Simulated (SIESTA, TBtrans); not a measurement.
# Transport through 1 layer of Ni in Cu(111), on the host's in-plane sites (relaxed at zero bias, lead layers held), part 3 of 3

A study of how the conductance of 1 layer of Ni in Cu(111), on the host's in-plane sites (relaxed at zero bias, lead layers held) changes with the level of theory. The current runs along the third cell vector; the first and last atoms are layers of the leads.

SIESTA 5.4.2 and TBtrans 5.4.2; PBE, numerical atomic orbitals (DZP), PseudoDojo norm-conserving files converted to PSML; other levels are named step by step (the session's first sound run).

So far, conductance (G₀): step 5 (T(E) at 0 V, case PBE, DZP, periodic) 0.634.

In doubt: a PseudoDojo file used here is known to give poor structures and forces (steps 6, 7), which bears on pressures, cells, forces and phonons.

**6. The junction at zero bias, case basis SZP**

This step: PBE, numerical atomic orbitals (SZP), PseudoDojo norm-conserving files converted to PSML; periodic run of the junction (SIESTA 5.4.2).

Changed here: basis SZP. A smaller basis is cheaper as a rule and a larger one more complete; the conductance shows what that is worth. The electrode was run again at this level first.

File DEV.fdf:

```
SystemLabel DEV
NumberOfAtoms 15
NumberOfSpecies 2
%block ChemicalSpeciesLabel
  1 29 Cu
  2 28 Ni
%endblock ChemicalSpeciesLabel
LatticeConstant 1.0 Ang
%block LatticeVectors
  2.573869 0.000000 0.000000
  1.286934 2.229036 0.000000
  0.000000 0.000000 31.322255
%endblock LatticeVectors
AtomicCoordinatesFormat Ang
%block AtomicCoordinatesAndAtomicSpecies
  0.000000 0.000000 1.050777 1
  1.286934 0.743012 3.152332 1
  2.573869 1.486024 5.253887 1
  0.000023 0.000013 7.356728 1
  1.287600 0.743396 9.429268 1
  2.573260 1.485672 11.504728 1
  0.000001 0.000001 13.561206 2
  1.287560 0.743374 15.620206 1
  2.573243 1.485663 17.699720 1
  -0.000005 -0.000002 19.770776 1
  1.287657 0.743429 21.866406 1
  2.573199 1.485637 23.964541 1
  0.000000 0.000000 26.068368 1
  1.286934 0.743012 28.169923 1
  2.573869 1.486024 30.271478 1
%endblock AtomicCoordinatesAndAtomicSpecies
%block DM.InitSpin
  7 0.70
%endblock DM.InitSpin
XC.Functional GGA
XC.Authors PBE
PAO.BasisSize SZP
PAO.EnergyShift 0.01 Ry
PAO.SplitNorm 0.15
Mesh.Cutoff 300 Ry
ElectronicTemperature 300 K
Spin polarized
MaxSCFIterations 200
SCF.MustConverge true
SCF.DM.Tolerance 0.0001
SCF.H.Tolerance 0.001 eV
SCF.Mixer.Method Pulay
SCF.Mixer.Weight 0.05
SCF.Mixer.History 10
WriteMullikenPop 1
%block kgrid.MonkhorstPack
  10 0 0 0.0
  0 10 0 0.0
  0 0 2 0.0
%endblock kgrid.MonkhorstPack
%block TS.Elecs
  Left
  Right
%endblock TS.Elecs
%block TS.Elec.Left
  HS ELEC.TSHS
  DM-init bulk
  chemical-potential Left
  semi-inf-direction -A3
  electrode-position 1
  bulk true
  Eta 0.0001 eV
  Out-of-core true
  tbt.Out-of-core false
%endblock TS.Elec.Left
%block TS.Elec.Right
  HS ELEC.TSHS
  DM-init bulk
  chemical-potential Right
  semi-inf-direction +A3
  electrode-position end -1
  bulk true
  Eta 0.0001 eV
  Out-of-core true
  tbt.Out-of-core false
%endblock TS.Elec.Right
%block TS.ChemPots
  Left
  Right
%endblock TS.ChemPots
%block TS.ChemPot.Left
  mu V/2
  contour.eq
    begin
      C-Left
      T-Left
    end
%endblock TS.ChemPot.Left
%block TS.Contour.C-Left
  part circle
  from -130.0 eV + V/2 to -10 kT + V/2
  points 40
  method g-legendre
%endblock TS.Contour.C-Left
%block TS.Contour.T-Left
  part tail
  from prev to inf
  points 10
  method g-fermi
%endblock TS.Contour.T-Left
%block TS.ChemPot.Right
  mu -V/2
  contour.eq
    begin
      C-Right
      T-Right
    end
%endblock TS.ChemPot.Right
%block TS.Contour.C-Right
  part circle
  from -130.0 eV - V/2 to -10 kT - V/2
  points 40
  method g-legendre
%endblock TS.Contour.C-Right
%block TS.Contour.T-Right
  part tail
  from prev to inf
  points 10
  method g-fermi
%endblock TS.Contour.T-Right
TS.Elecs.Neglect.Principal true
TS.Contours.Eq.Pole 2.5 eV
%block TS.Contours.nEq
  neq
%endblock TS.Contours.nEq
%block TS.Contour.nEq.neq
  part line
  from -|V|/2 - 5 kT to |V|/2 + 5 kT
  delta 0.02 eV
  method mid-rule
%endblock TS.Contour.nEq.neq
Diag.ParallelOverK true
SaveElectrostaticPotential true
DM.UseSaveDM true
SolutionMethod diagon
TS.HS.Save true
```

The run is started by

```console
OMP_NUM_THREADS=1 mpirun -n 4 siesta DEV.fdf > szp.scf0.out
```

Log:

```text
[...]
initatomlists: Number of atoms, orbitals, and projectors:     15   195   270
siesta: k-grid: Number of k-points = 116
Attempting to read DM from file... Failed...
InitMesh: MESH = 24 x 24 x 360 = 207360
[...]
iscf     Eharris(eV)        E_KS(eV)     FreeEng(eV)     dDmax    Ef(eV) dHmax(eV)
[...]
scf:   43   -76776.211572   -76776.211574   -76776.227230  0.000229 -1.280013  0.002798
   scf:   44   -76776.211570   -76776.211572   -76776.227231  0.000090 -1.280030  0.001820
   scf:   45   -76776.211568   -76776.211570   -76776.227232  0.000080 -1.280078  0.001513
   scf:   46   -76776.211567   -76776.211568   -76776.227232  0.000088 -1.280060  0.000854
[...]
SCF Convergence by DM+H criterion
max |DM_out - DM_in|         :     0.0000879799
max |H_out - H_in|      (eV) :     0.0008540916
SCF cycle converged after 46 iterations
siesta:         Total =  -76776.211568
siesta:         Fermi =      -1.280060
Job completed
```

It took 2.5 min on 4 MPI ranks of Intel Xeon at 2.70GHz, shared host; peak memory 0.84 GiB.

Numbers from this step:

| Property | Result |
| --- | --- |
| free energy | -76776.2272 eV |
| Fermi energy | -1.280 eV |
| orbitals | 195 |

Mulliken moment by atom:

| atom | Mulliken moment (μB) |
| --- | --- |
| Cu1 | 0.003 |
| Cu2 | 0.001 |
| Cu3 | -0.001 |
| Cu4 | 0.003 |
| Cu5 | 0.006 |
| Cu6 | -0.015 |
| Ni7 | 0.383 |
| Cu8 | -0.016 |
| Cu9 | 0.006 |
| Cu10 | 0.003 |
| Cu11 | -0.001 |
| Cu12 | 0.002 |
| Cu13 | 0.003 |
| Cu14 | 0.000 |
| Cu15 | 0.000 |

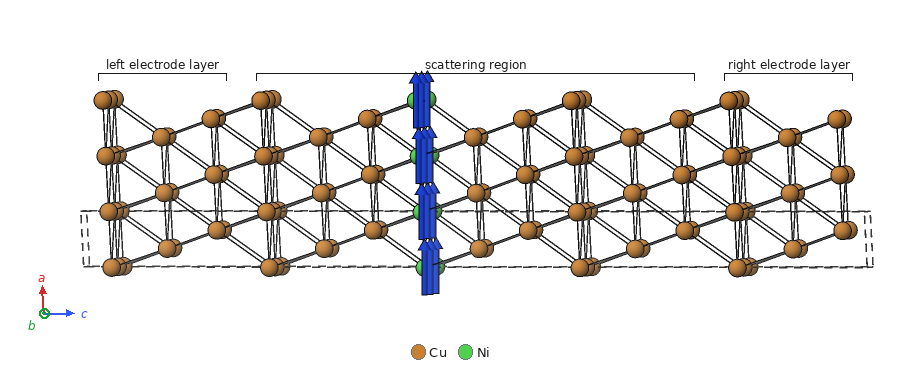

Mulliken moment as arrows, the longest 0.383 μB. Up and down stand for the sign. Arrows give size and sign along the axis of quantisation, drawn up and down the page. 3×2×1 cells are drawn. Some periodic images of atoms are drawn too.

**7. T(E) at 0 V, case basis SZP**

This step: PBE, numerical atomic orbitals (SZP), PseudoDojo norm-conserving files converted to PSML; Hamiltonian of the periodic cell between leads' self-energies (TBtrans 5.4.2).

File TBT.fdf:

```
TS.Voltage 0 eV
TBT.HS DEV.TSHS
%block TBT.k
  20 0 0 0.0
  0 20 0 0.0
  0 0 1 0.0
%endblock TBT.k
%block TBT.Contour.line
  from -1.02 eV to 1.02 eV
  delta 0.04 eV
  method mid-rule
%endblock TBT.Contour.line
TBT.T.Bulk true
TBT.DOS.Gf true
TBT.T.Eig 0
TBT.Elecs.Eta 0.0001 eV
%include DEV.fdf
```

The run is started by

```console
OMP_NUM_THREADS=1 mpirun -n 4 tbtrans TBT.fdf > szp.tbt0.out
```

Log:

```text
[set-up: chosen lines alone; mixer, timer, moment and ruler lines and repeats of a warning are left out throughout]
                           *  WELCOME TO TBtrans  *
reinit: Reading from file TBT.fdf
reinit: System Label: DEV
tbt: Number of transport k-points = 202
tbt: Electronic temperature (reference)             =  300.0000 K
tbt: No applied bias
tbt:           >> Electrodes <<
tbt: >> Left
tbt:   Chemical shift                               =    0.000000 eV
tbt:   Electronic temperature                       =  300.000000 K
[...]
Left principal cell is perfect!
 Right principal cell is perfect!
Region (9): [A]-device
  [ 4 -- 12 ]
  [ 1 -- 3 ]
  [ 4 -- 6 ]
  [ 13 -- 15 ]
  [ 10 -- 12 ]
Region (4): [TRI] device region
tbt: [memory] sum of electrode and sparse: 3.075 MB
tbt: Estimated file size of DEV.TBT_UP.nc: 7.792 MB
[...]
Currents (ensure entire Fermi function window):
Left -> Right, V [V] / I [A]:  0.00000     V /  0.00000     A
Left -> Right, V [V] / P [W]:  0.00000     V /  0.00000     W
[...]
tbt: Estimated file size of DEV.TBT_DN.nc: 7.792 MB
[...]
Currents (ensure entire Fermi function window):
Left -> Right, V [V] / I [A]:  0.00000     V /  0.00000     A
Left -> Right, V [V] / P [W]:  0.00000     V /  0.00000     W
```

Elapsed: 58 s, on 4 MPI ranks; peak memory 0.27 GiB.

This step gave:

```
transmission of spin up   : 0.6462
transmission of spin down : 0.6220
conductance               : 0.6339 G₀
conductance per area      : 8.56e14 S/m²
```

Each spin. The transmission by energy, zero at the Fermi level:

```
energy (eV)     up   down
     -1.000  0.405  0.420
     -0.880  0.433  0.470
     -0.760  0.443  0.484
     -0.640  0.463  0.485
     -0.520  0.516  0.466
     -0.400  0.575  0.446
     -0.280  0.587  0.486
     -0.160  0.667  0.605
     -0.040  0.657  0.606
      0.000  0.646  0.622
      0.040  0.644  0.623
      0.160  0.678  0.605
      0.280  0.689  0.642
      0.400  0.691  0.640
      0.520  0.712  0.630
      0.640  0.743  0.681
      0.760  0.745  0.686
      0.880  0.746  0.685
      1.000  0.742  0.689
```

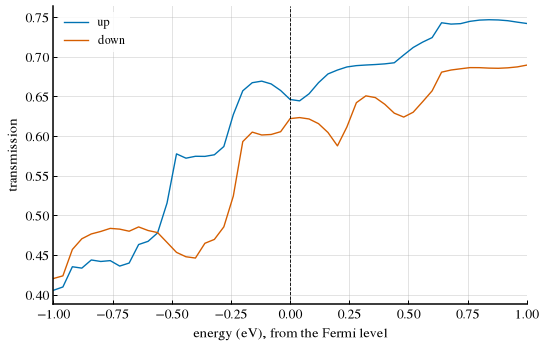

Transmission, plotted against energy.

The conductance is 0.634 G0, within 0.5 % of that of the case PBE, DZP, periodic. Per area that is a resistance of 0.00117 Ω µm².

**8. Levels compared**

This step: transmission of one junction over levels of basis, functional and code, with cost (SIESTA post-processed).

The levels are set side by side. They share one geometry, unless a row names other leads, so they differ by the settings that each row names.

Times from shared hosts. Ladder, by row:

```
             level  program  T at E_F, sum over listed spins  conductance (G0)  r.m.s. of T(E) from the first row  core-minutes, all zero-bias steps
PBE, DZP, periodic  TBtrans                            1.274            0.6345                                  0                              41.07
         basis SZP  TBtrans                            1.268            0.6339                            0.04137                              15.84
```

1e-10 stands for smaller values and for energies where a level's lead has no channel. The transmission by energy, zero at the Fermi level:

| energy (eV) | PBE, DZP, periodic | basis SZP |
| --- | --- | --- |
| -1.000 | 0.854 | 0.826 |
| -0.880 | 0.859 | 0.904 |
| -0.760 | 0.951 | 0.927 |
| -0.640 | 1.03 | 0.949 |
| -0.520 | 1.06 | 0.981 |
| -0.400 | 1.06 | 1.02 |
| -0.280 | 1.17 | 1.07 |
| -0.160 | 1.26 | 1.27 |
| -0.040 | 1.27 | 1.26 |
| 0.000 | 1.27 | 1.27 |
| 0.040 | 1.27 | 1.27 |
| 0.160 | 1.25 | 1.28 |
| 0.280 | 1.33 | 1.33 |
| 0.400 | 1.32 | 1.33 |
| 0.520 | 1.34 | 1.34 |
| 0.640 | 1.38 | 1.42 |
| 0.760 | 1.41 | 1.43 |
| 0.880 | 1.42 | 1.43 |
| 1.000 | 1.43 | 1.43 |

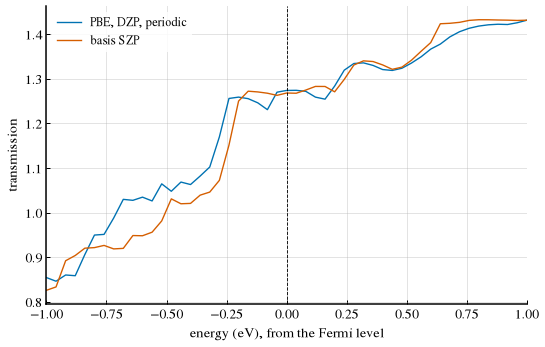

Transmission against energy.

**9. Outcome**

* conductance, PBE, DZP, periodic: 0.634 G₀
* conductance, basis SZP: 0.634 G₀
* largest force component left on a free atom in the relaxation shown, at its settings: 0.0588 eV/Å

The conductance is 0.634 G0 by PBE, DZP, periodic and spans 0.634 (basis SZP) to 0.634 G0 (PBE, DZP, periodic) over the 2 levels of the ladder counted here; side tests aren't counted. So the choice hardly matters here. In the case PBE, DZP, periodic the junction passes 79 % of what the lead's channels allow. Its spin polarisation (up − down)/(up + down) at the Fermi level is 1.2 %, and it runs from 1.2 to 6.1 % within 0.08 eV. Among rungs that give a conductance the cost spans 16 to 41 core-minutes on shared hosts, where costs within about 30 % count as alike and the number of cycles enters too; among the ladder's rungs the cheapest within 10 % of the conductance by PBE, DZP, periodic is basis SZP, a match at the Fermi level that need not hold over the whole curve. The transverse mesh and the energy step were not refined, so the conductance is not shown to be converged. The film keeps the host's in-plane lattice and layer stacking, a strained phase that need not be stable. Of the session's 8 records, 1 is not shown: repeated electrode runs and relaxations, cycles of the same form as earlier ones, some side tests of settings, or summaries that rest on unsound runs.

[Logs are printed without paths, hosts, clocks, repeated set-up lines and the standing remarks that a program may print on its own settings, such as how far it seeks lower states.]

[Hosts, paths, dates, database ids (printed as entryN), source tags and the programs' standing remarks are cut or masked in the printed files.]

[The hand estimate by Mott's formula is printed only where it lies within 25 % of the full integral.]
